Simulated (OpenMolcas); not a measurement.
# C2H4O− (SMILES C[CH][O-]) at 6 levels

Aim: a comparison of 6 runs (UHF/MINI, UHF/STO-3G, UHF/3-21G, UPBE0/def2-SVP, UTPSS/def2-TZVP, ROCCSD(T)/6-31G**) of C2H4O−. 

The calculation is run with OpenMolcas 26.06.

1 further run of the same task is left out (set aside as unsound or not needed).

### Step 1. Starting point

C2H4O− has 7 atoms, charge -1, and is taken as a doublet. SMILES: `C[CH][O-]`. The coordinates come from a GFN2-xTB relaxation.

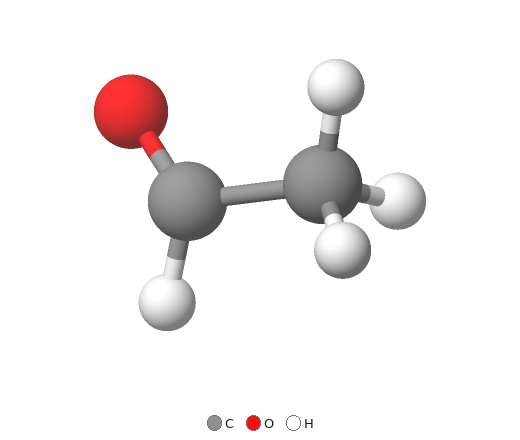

Viewed from a chosen angle; carbon grey, oxygen red, hydrogen white.

### Step 2. A calculation of the kind “frequencies at the given shape” at UHF/MINI (run 1)

Contents of input.xyz:

```xyz
7

C     -0.489130     0.403130    -0.073660
C      0.800230    -0.385170     0.075770
O      1.108100    -0.966800     1.209890
H     -1.398900    -0.219570    -0.239960
H     -0.427090     1.093780    -0.927220
H     -0.671930     0.988150     0.831200
H      1.078710    -0.913510    -0.876030
```

Contents of test.inp:

```
>>> EXPORT MOLCAS_PRINT=2

&GATEWAY
  BASLIB=$CurrDir
  COORD=input.xyz
  BASIS=MINI
  GROUP=NoSym

&SEWARD

&SCF
  UHF
  CHARGE=-1
  SPIN=2
  PRORBITALS=1 1

&MCKINLEY
```

The basis set MINI is read from a file made from the Basis Set Exchange's data (not shown).

Run with:

```sh
$ export MOLCAS_MEM=1860
$ pymolcas test.inp > test.log
```

Output:

```text
--- Start Module: gateway ---
[...]
--- Stop Module: gateway /rc=_RC_ALL_IS_WELL_ ---
[...]
      Basis functions           19
[...]
       Convergence after  18 Iterations
[...]
::    Total SCF energy                               -151.6647189656
[...]
      Total spin, S                                     0.5025439018
[...]
      Total electronic charge=   25.000000
      Total            charge=   -1.000000
[...]
      Dipole Moment (debye):
      Origin of the operator (angstrom)=    0.4549   -0.3246    0.4124
                   X= -1.7235E+00               Y=  7.4977E-01               Z= -2.8518E-01           Total=  1.9010E+00
      Center of Charge (angstrom)
[...]
--- Start Module: alaska ---
--- Stop Module: alaska /rc=_RC_ALL_IS_WELL_ ---
--- Start Module: slapaf ---
[...]
     Frequency:       148.73    411.88    602.12   1017.38   1072.28   1198.64
[...]
     Frequency:      1427.75   1462.21   1573.90   1614.13   1758.16   3376.64
[...]
        Frequency:         3376.64 cm-1
      ---------------------------------
[...]
        Frequency:         3463.01 cm-1
      ---------------------------------
[...]
        Frequency:         3693.37 cm-1
      ---------------------------------
[...]
        Frequency:         3822.30 cm-1
      ---------------------------------
[...]
--- Stop Module: slapaf /rc=_RC_ALL_IS_WELL_ ---
[...]
```

Run time: 45 s. Hardware: 1 thread of Arm Neoverse V1, shared host; peak memory 0.37 GiB.

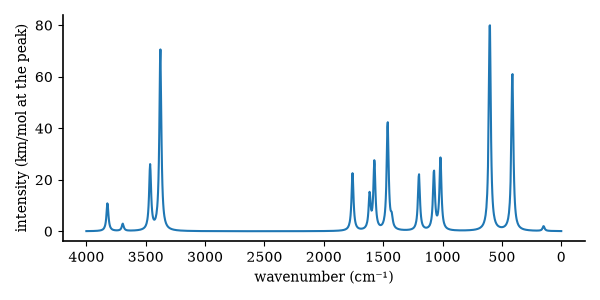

Harmonic infrared spectrum, unscaled, lines broadened by 10 cm⁻¹.

### Step 3. Energy and forces at UHF/STO-3G (run 2)

Contents of mol.inp:

```
&GATEWAY
  BASLIB=$CurrDir
  COORD
  7
  angstrom
  C       -0.489130       0.403130      -0.073660
  C        0.800230      -0.385170       0.075770
  O        1.108100      -0.966800       1.209890
  H       -1.398900      -0.219570      -0.239960
  H       -0.427090       1.093780      -0.927220
  H       -0.671930       0.988150       0.831200
  H        1.078710      -0.913510      -0.876030
  BASIS=STO-3G
  GROUP=NoSym

&SEWARD

&SCF
  UHF
  CHARGE=-1
  SPIN=2
  THRESHOLDS=1e-10 1e-07 1e-07 1e-05
  PRORBITALS=1 2

&ALASKA
```

The basis set STO-3G is read from a file made from the Basis Set Exchange's data (not shown).

Run with:

```sh
$ export MOLCAS_MEM=1860
$ pymolcas mol.inp > mol.log
```

Output:

```text
--- Start Module: gateway ---
[...]
--- Stop Module: gateway /rc=_RC_ALL_IS_WELL_ ---
[...]
      Basis functions           19
[...]
--- Start Module: scf ---
[...]
       Convergence after  22 Iterations
[...]
::    Total SCF energy                               -150.7192035062
[...]
      Total spin, S                                     0.5022652429
[...]
      Total electronic charge=   25.000000
      Total            charge=   -1.000000
[...]
      Dipole Moment (debye):
      Origin of the operator (angstrom)=    0.4549   -0.3246    0.4124
                   X= -1.6806E+00               Y=  8.0254E-01               Z= -2.7838E-01           Total=  1.8831E+00
      Center of Charge (angstrom)
[...]
--- Stop Module: scf /rc=_RC_ALL_IS_WELL_ ---
--- Start Module: alaska ---
[...]
 *              Molecular gradients               *
 **************************************************
  Irreducible representation: a
 ------------------------------------------------------------------------------------------
                              X                       Y                       Z
 ------------------------------------------------------------------------------------------
  C1                1.50557531815787E-02    8.32253901358948E-03    5.88141974932599E-03
  C2               -3.33888725876341E-02    3.17133628226474E-03    2.14539891909595E-02
  O3                2.31818985659338E-03    7.58318517409950E-03   -1.24700101341144E-02
  H4               -3.45805032683311E-03   -1.23602499246465E-02   -1.18061451743867E-03
  H5                5.70758518480106E-03    1.08106432210731E-03   -6.41730959392239E-03
  H6                3.72214380144098E-03   -1.66040667203982E-03    4.58521728098704E-03
  H7                1.00432508900534E-02   -6.13746819535899E-03   -1.18526919758351E-02
 ------------------------------------------------------------------------------------------
--- Stop Module: alaska /rc=_RC_ALL_IS_WELL_ ---
[...]
```

Run time: 2.2 s. Hardware: 1 thread of Arm Neoverse V1, shared host; peak memory 0.37 GiB.

### Step 4. Energy and gradient at UHF/3-21G (run 3)

Contents of mol.xyz:

```xyz
7

C     -0.489130     0.403130    -0.073660
C      0.800230    -0.385170     0.075770
O      1.108100    -0.966800     1.209890
H     -1.398900    -0.219570    -0.239960
H     -0.427090     1.093780    -0.927220
H     -0.671930     0.988150     0.831200
H      1.078710    -0.913510    -0.876030
```

Contents of mol.inp:

```
* C2H4O Hartree-Fock
>>> EXPORT MOLCAS_PRINT=2

&GATEWAY
  BasLib=$CurrDir
  Coord=mol.xyz
  Basis=3-21G
  Group=NoSym

&SEWARD

&SCF
  UHF
  Charge=-1
  Spin=2
  Thresholds=1e-10 1e-07 1e-07 1e-05
  PrOrbitals=1

&ALASKA
```

The basis set 3-21G is read from a file made from the Basis Set Exchange's data (not shown).

Run with:

```sh
$ export MOLCAS_MEM=1860
$ pymolcas mol.inp > mol.log
```

Output:

```text
--- Start Module: gateway ---
[...]
--- Stop Module: gateway /rc=_RC_ALL_IS_WELL_ ---
[...]
      Basis functions           35
[...]
--- Start Module: scf ---
[...]
       Convergence after  23 Iterations
[...]
::    Total SCF energy                               -151.9612869464
[...]
      Total spin, S                                     0.5064212191
[...]
      Total electronic charge=   25.000000
      Total            charge=   -1.000000
[...]
      Dipole Moment (debye):
      Origin of the operator (angstrom)=    0.4549   -0.3246    0.4124
                   X= -2.0523E+00               Y=  1.3729E+00               Z= -1.2782E+00           Total=  2.7804E+00
      Center of Charge (angstrom)
[...]
--- Stop Module: scf /rc=_RC_ALL_IS_WELL_ ---
[...]
--- Start Module: alaska ---
[...]
 *              Molecular gradients               *
 **************************************************
  Irreducible representation: a
 ------------------------------------------------------------------------------------------
                              X                       Y                       Z
 ------------------------------------------------------------------------------------------
  C1                1.24117755961546E-02   -2.22867940709848E-03    6.21374194816626E-03
  C2               -1.53484303599550E-02    1.04848869278160E-02    6.23010083257114E-03
  O3                1.87779192556636E-03   -1.49094729059662E-04   -5.18932092481528E-03
  H4               -4.11162748852778E-03   -4.96678677814288E-03   -1.89467378783664E-03
  H5                1.77714891544244E-03    2.20725492676022E-03   -3.60822396318250E-03
  H6               -1.11419557244397E-03    1.61326752850610E-03    2.19304721289193E-03
  H7                4.50753698375994E-03   -6.96084846878076E-03   -3.94467131778353E-03
 ------------------------------------------------------------------------------------------
--- Stop Module: alaska /rc=_RC_ALL_IS_WELL_ ---
[...]
```

It took 2.4 s on 1 thread of Arm Neoverse V1, shared host; peak memory 0.37 GiB.

Runs 4 to 5 aren't shown in full; the table further down has their settings and results.

### Step 5. The energy at ROCCSD(T)/6-31G(d,p) (spherical functions) (run 6)

Contents of test.inp:

```
&GATEWAY
  BasLib=$CurrDir
  Coord
  7
  bohr
  C     -0.92432174     0.76180529    -0.13919723
  C      1.51221554    -0.72786581     0.14318455
  O      2.09400552    -1.82698722     2.28636074
  H     -2.64353788    -0.41492717    -0.45345868
  H     -0.80708313     2.06694464    -1.75219186
  H     -1.26976367     1.86733287     1.57074035
  H      2.03846647    -1.72628371    -1.65545678
  Basis=6-31Gss
  Group=NoSym

&SEWARD

&SCF
  UHF
  Charge=-1
  Spin=2
  Thresholds=1e-10 1e-07 1e-07 1e-05
  PrOrbitals=1 2

&RASSCF
  FileOrb=$Project.UnaOrb
  Spin=2
  Nactel=1 0 0
  Inactive=12
  Ras2=1
  OutOrbitals=Canonical
  OrbListing=NoCore

&MOTRA
  JobIph
  Frozen=3

&CCSDT
  CCT
  Triples=3
  Iterations=80
  Accuracy=1e-08
  Extrapolation=5 4
```

The basis set 6-31G** is read from a file made from the Basis Set Exchange's data (not shown).

Run with:

```sh
$ export MOLCAS_MEM=1860
$ pymolcas test.inp > test.log
```

Output:

```text
--- Start Module: gateway ---
[...]
--- Stop Module: gateway /rc=_RC_ALL_IS_WELL_ ---
[...]
      Basis functions           62
[...]
       Convergence after  22 Iterations
[...]
::    Total SCF energy                               -152.8311691452
[...]
      Total spin, S                                     0.5071460126
[...]
      Number of active orbitals                  1
[...]
      Spin quantum number                      0.5
[...]
      Active orbitals                            1
[...]
      Number of CSFs                             1
[...]
      Number of root(s) required                 1
[...]
      Convergence after  9 iterations
[...]
      printout of CI-coefficients larger than  0.05 for root  1
      energy=    -152.825502
      conf/sym  1     Coeff  Weight
             1  u   1.00000 1.00000
      Natural orbitals and occupation numbers for root  1
      sym 1:   1.000000
      ************************************************************************************************************************
      *                                                    Final results                                                     *
[...]
::    RASSCF root number  1 Total energy:   -152.82550212
[...]
      Total electronic charge=   25.000000
      Total            charge=   -1.000000
[...]
      Dipole Moment (debye):
      Origin of the operator (angstrom)=    0.4549   -0.3246    0.4124
                   X= -2.1628E+00               Y=  1.7314E+00               Z= -1.7933E+00           Total=  3.3002E+00
      Center of Charge (angstrom)
[...]
--- Start Module: motra ---
[...]
      *** WARNING: Default frozen orbitals is overwritten by user input.
      *** Default values:   3
[...]
--- Stop Module: motra /rc=_RC_ALL_IS_WELL_ ---
--- Start Module: ccsdt ---
[...]
      Convergence after                    18  Iterations
      Total energy (diff) :    -153.31473443      -0.00000001
[...]
 METHOD                       : CCSD+T(CCSD)+<T3(1)WT1>+<T3(1)UT2> = CCSD(T)
[...]
       CCSD     =      -153.3147344348319
[...]
--- Stop Module: ccsdt /rc=_RC_ALL_IS_WELL_ ---
[...]
```

Wall time 17 s (1 thread of Arm Neoverse V1, shared host); peak memory 0.4 GiB.

### Step 6. The series

```
run                                    level  temperature  pressure  energy (Eh)  HOMO energy (eV)  LUMO energy (eV)   ⟨S²⟩  wall time
  1                                 UHF/MINI       298.15         1  -151.664719             -0.02             14.27  0.755       45 s
  2                               UHF/STO-3G            –         –  -150.719204              4.52             19.82  0.755      2.2 s
  3                                UHF/3-21G            –         –  -151.961287              0.35             12.78  0.763      2.4 s
  4                           UPBE0/def2-SVP            –         –  -153.476399              3.38              7.12  0.754       33 s
  5                          UTPSS/def2-TZVP            –         –  -153.872950              3.84              5.41  0.754    2.5 min
  6  ROCCSD(T)/6-31G** (spherical functions)            –         –  -153.327923                 –                 –      –       17 s
```

### Step 7. Summary of results

| quantity | value |
| --- | --- |
| run 6: total energy | -153.32792 Eh |
| run 6: (T) correction | -13.19 mEh |

In words: Totals of different functionals can't be ranked against each other. In runs 2, 3, 4, 5 the HOMO lies above zero, so the outermost electron may be held by the basis alone. In runs 1, 2 the basis is minimal, so the values are rough. All runs together took 4.2 min, the longest 2.5 min.
